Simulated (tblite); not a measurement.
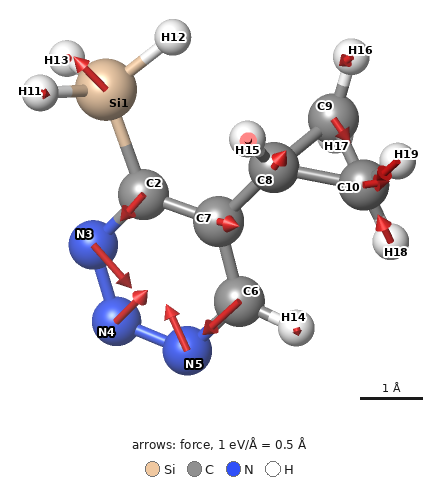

Starting geometry of C₆H₉N₃Si with the computed forces as red arrows. Style: ball-and-stick. Shown at a tilt.

Method: GFN2-xTB geometry optimisation, gas phase in tblite. 

What follows when this structure is relaxed?

Answer. It isn't relaxed: the largest force vector, on N3, is 1.92 eV/Å. The final displacements have little in common with the starting forces (cosine between the two patterns 0.10). After 151 geometry steps the energy has fallen by 0.493 eV. H13 moves most after the best rigid fit: 1.66 Å. By element the largest moves are H 1.66 Å, C 0.72 Å, N 0.45 Å, Si 0.41 Å. Near-neighbour distances that change, for instance: Si1–C2 1.847 → 1.897 Å, N3–N4 1.333 → 1.290 Å, C9–C10 1.530 → 1.489 Å, C10–H19 1.120 → 1.079 Å. Among the angles between lasting bonds that change: H11–Si1–H13 105.4° → 112.3°, C7–C8–C9 114.5° → 120.5°, Si1–C2–C7 122.5° → 126.9°. Among other motions, torsion angles change about C7–C8 by about 55°, Si1–C2 by about 45°.

Time and hardware: the GFN2-xTB geometry optimisation behind this (19 atoms in its input) needed 1.3 s of wall time on one thread of Arm Neoverse V1, with a peak memory of 0.18 GiB. The host was shared, so the time is rough.
